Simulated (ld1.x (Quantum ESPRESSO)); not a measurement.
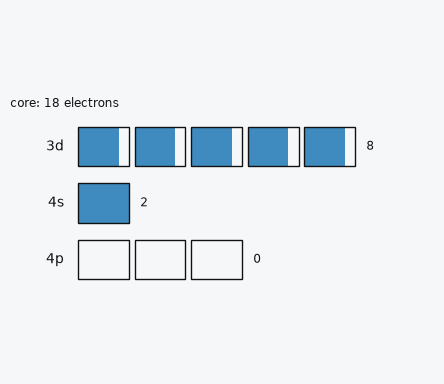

Fig. 1: The valence shells of the reference configuration: a box for each of the 2l + 1 orbitals, shaded by the share of the shell that is filled, with the electron count at the right.

# Ni: pseudopotential generation

System: nickel (Ni, Z = 28), core [Ar], reference valence 3d8 4s2 4p0, valence charge 10.
Method: ultrasoft potential, PBE, fully relativistic, made with ld1.x (Quantum ESPRESSO) 7.5.

**Input file**
```
 &input
   title='Ni', zed=28., rel=2, dft='PBE', iswitch=3,
   config='[Ar] 3d8 4s2 4p0', rel_dist='average',
   nld=5, rlderiv=2.90, eminld=-3.0, emaxld=5.0, deld=0.02
 /
 &inputp
   pseudotype=3, tm=.true., lloc=-1, rcloc=0.75,
   nlcc=.false.,
   which_augfun='PSQ', rmatch_augfun=0.65,
   file_pseudopw='Ni.UPF', file_wfcaegen='ae.wfc', file_wfcncgen='nc.wfc', file_beta='beta', file_chi='chi', file_wfcusgen='us.wfc'
 /
6
4S  1  0   2.00   0.00  1.60  2.20  0.0
4S  1  0   0.00   0.60  1.60  2.20  0.0
4P  2  1   0.00   0.00  2.50  2.65  0.0
4P  2  1   0.00   5.25  2.50  2.65  0.0
3D  3  2   8.00   0.00  0.85  0.95  0.0
3D  3  2   0.00  -0.15  0.85  0.95  0.0
 &test
   configts(1)='3d8 4s2 4p0'
 /
```

Launched with:
```bash
ld1.x < Ni.in > Ni.out
```

**Log**
```
     Program LD1 v.7.5
     --------------------------- All-electron run ----------------------------

     Ni
     dirac relativistic calculation

     atomic number is 28.00
     dft =PBE   lsd =0 sic =0 latt =0  beta=0.20 tr2=1.0E-14
     Exchange-correlation= PBE
                           (   1   4   3   4   0   0   0)
     mesh =1195 r(mesh) =  98.77016 a.u. xmin = -7.00 dx = 0.01250
     1 Ry =  13.60569312 eV, c = 137.03599908

     n l j   nl                  e(Ry)          e(Ha)          e(eV)
     Spin orbit split results
     1 0 0.5 1S 1( 2.00)      -603.4398      -301.7199     -8210.2166
     2 0 0.5 2S 1( 2.00)       -72.1398       -36.0699      -981.5117
     2 1 0.5 2P 1( 2.00)       -62.9226       -31.4613      -856.1050
     2 1 1.5 2P 1( 4.00)       -61.6376       -30.8188      -838.6220
     3 0 0.5 3S 1( 2.00)        -8.1606        -4.0803      -111.0301
     3 1 0.5 3P 1( 2.00)        -5.3546        -2.6773       -72.8526
     3 1 1.5 3P 1( 4.00)        -5.1923        -2.5961       -70.6444
     3 2 1.5 3D 1( 3.20)        -0.6628        -0.3314        -9.0176
     3 2 2.5 3D 1( 4.80)        -0.6452        -0.3226        -8.7783
     4 0 0.5 4S 1( 2.00)        -0.4147        -0.2073        -5.6422
     4 1 0.5 4P 1( 0.00)        -0.0926        -0.0463        -1.2599
     4 1 1.5 4P 1( 0.00)        -0.0888        -0.0444        -1.2085
     Averaged results
     1 0     1S 1( 2.00)      -603.4398      -301.7199     -8210.2166
     2 0     2S 1( 2.00)       -72.1398       -36.0699      -981.5117
     2 1     2P 1( 6.00)       -62.0659       -31.0330      -844.4497
     3 0     3S 1( 2.00)        -8.1606        -4.0803      -111.0301
     3 1     3P 1( 6.00)        -5.2464        -2.6232       -71.3805
     3 2     3D 1( 8.00)        -0.6522        -0.3261        -8.8740
     4 0     4S 1( 2.00)        -0.4147        -0.2073        -5.6422
     4 1     4P 1( 0.00)        -0.0901        -0.0450        -1.2256

     final scf error:  7.4E-15 reached in  37 iterations

     Etot =   -3041.161311 Ry,   -1520.580656 Ha,  -41377.107538 eV

     Ekin =    3090.347131 Ry,    1545.173565 Ha,   42046.314705 eV
     Encl =   -7306.506790 Ry,   -3653.253395 Ha,  -99410.089190 eV
     Eh   =    1301.553227 Ry,     650.776614 Ha,   17708.533796 eV
     Exc  =    -126.554879 Ry,     -63.277440 Ha,   -1721.866848 eV

     normalization and overlap integrals

     s(1S/1S) =  1.000000  <r> =   0.0541  <r2> =    0.0039  r(max) =   0.0353
     s(2S/2S) =  1.000000  <r> =   0.2447  <r2> =    0.0707  r(max) =   0.2055
     s(2P/2P) =  1.000000  <r> =   0.2131  <r2> =    0.0558  r(max) =   0.1641
     s(2P/2P) =  1.000000  <r> =   0.2163  <r2> =    0.0574  r(max) =   0.1662
     s(3S/3S) =  1.000000  <r> =   0.7399  <r2> =    0.6327  r(max) =   0.6410
     s(3P/3P) =  1.000000  <r> =   0.7717  <r2> =    0.7036  r(max) =   0.6410
     s(3P/3P) =  1.000000  <r> =   0.7818  <r2> =    0.7222  r(max) =   0.6491
     s(3D/3D) =  1.000000  <r> =   1.0063  <r2> =    1.3745  r(max) =   0.6252
     s(3D/3D) =  1.000000  <r> =   1.0141  <r2> =    1.3982  r(max) =   0.6331
     s(4S/4S) =  1.000000  <r> =   2.8075  <r2> =    9.2356  r(max) =   2.2374
     s(4P/4P) =  1.000000  <r> =   4.3382  <r2> =   22.9910  r(max) =   3.1355
     s(4P/4P) =  1.000000  <r> =   4.4090  <r2> =   23.7462  r(max) =   3.2149

     ------------------------ End of All-electron run ------------------------

     --------------------- Generating US pseudopotential ---------------------

      Generating local potential from pseudized AE potential:
      Matching radius rcloc =   0.7500

      Local pseudo, rcloc= 0.754 Estimated cut-off energy=    43.39 Ry

     Fully relativistic calculation: |psi|^2

     Wfc 4S LC norm =  0.99996604 SC norm =  0.00003209 missing  0.00000187

     Wfc 4P LC norm =  0.99998601 SC norm =  0.00001384 missing  0.00000015

     Wfc 4P LC norm =  0.99998646 SC norm =  0.00001053 missing  0.00000301

     Wfc 3D LC norm =  0.99976012 SC norm =  0.00023987 missing  0.00000001

     Wfc 3D LC norm =  0.99976252 SC norm =  0.00023721 missing  0.00000027
      Wfc-us  4S rcutus= 2.210  Estimated cut-off energy=     9.07 Ry
      Wfc-us  4S rcutus= 2.210  Estimated cut-off energy=    10.89 Ry
      Wfc-us  4P rcutus= 2.632  Estimated cut-off energy=    10.56 Ry
      Wfc-us  4P rcutus= 2.632  Estimated cut-off energy=    10.53 Ry
      Wfc-us  4P rcutus= 2.632  Estimated cut-off energy=    10.57 Ry
      Wfc-us  4P rcutus= 2.632  Estimated cut-off energy=    10.46 Ry
      Wfc-us  3D rcutus= 0.944  Estimated cut-off energy=   127.51 Ry
      Wfc-us  3D rcutus= 0.944  Estimated cut-off energy=   127.47 Ry
      Wfc-us  3D rcutus= 0.944  Estimated cut-off energy=   129.47 Ry
      Wfc-us  3D rcutus= 0.944  Estimated cut-off energy=   129.33 Ry

     Q pseudized with Bessel functions
     Expected ecutrho=     921.3818 due to l1=  2   l2=  2

 %%%%%%%%%%%%%%%%%%%%%%%%%%%%%%%%%%%%%%%%%%%%%%%%%%%%%%%%%%%%%%%%%%%%%%%%%%%%%%
     Error in routine chargeps (1):
     negative rho
 %%%%%%%%%%%%%%%%%%%%%%%%%%%%%%%%%%%%%%%%%%%%%%%%%%%%%%%%%%%%%%%%%%%%%%%%%%%%%%

     stopping ...
```

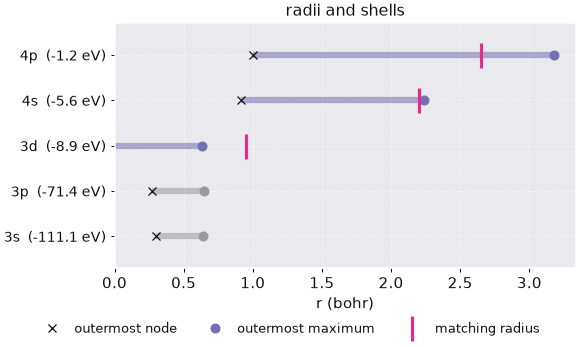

Fig. 2: Outer shells of the all-electron reference atom: each bar runs from the outermost node (or the nucleus) to the outermost maximum of u(r); the tick is the radius chosen for the pseudo-wave. Shells without a tick have no pseudo-wave of their own. Levels, nodes and maxima are from ld1.x, scalar-relativistic.

- Radii against the shells: 3d: 0.95 bohr, outside the maximum; 4s: 2.20 bohr, between node and maximum; 4p: 2.65 bohr, between node and maximum.

**Outcome**

- outcome: ended with an error
- hardware: 1 CPU thread, shared host

**What went wrong**

The generator stopped with the message “chargeps: negative rho”. In words: the spherical valence density built from the smooth waves and the augmentation charge turned negative at some radius.

The run behind this lasted 0.21 s of wall time on one thread (processor not recorded).
